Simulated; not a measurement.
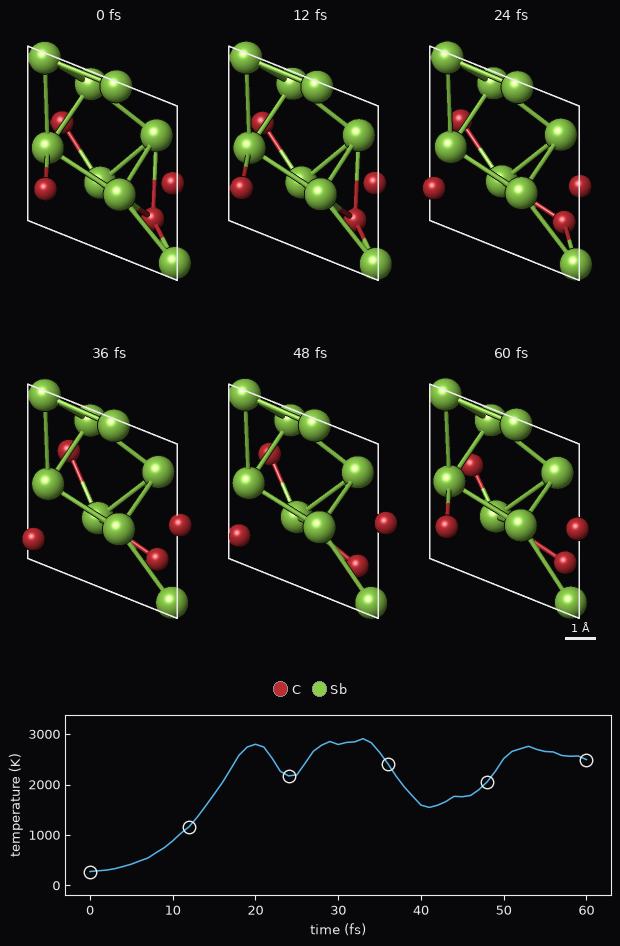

Molecular dynamics of an amorphous cell of composition Sb2C (12 atoms in the cell), 60 fs long. Frames and the history of the run. The picture is a ball-and-stick view of the simulation cell, seen along the c axis. Bonds to atoms that aren't drawn are left out.

Theory: DFT, PAW plane waves, PBE. Settings: plane-wave cutoff 420 eV; k-point mesh 3 × 3 × 2; cold smearing 0.15 eV; Langevin thermostat (NVT); set temperature 300 K; time step 1 fs.

> What happens in this trajectory?

Root-mean-square distances from the starting positions over the second half, with the common drift of all atoms taken out: C 0.80 Å, Sb 0.17 Å. The run lasts only 60 fs, too short to tell vibration from diffusion. The mean temperature in the second half is 2319 K (standard deviation 450 K). That is above the set 300 K, because the structure releases potential energy faster than the thermostat removes it. The potential energy still changes at the end, so equilibrium isn't shown. The potential energy in the second half lies on average 434 meV per atom below the first frame.

Limits of the set-up: the k-point mesh may be coarse for a cell with partly filled bands; the periodic images lie only 5.8 Å apart, so the values are limited by the cell's size.

Cost: 12 min on 2 threads of Arm Neoverse N1, with other jobs on the host, peak memory 0.65 GiB.
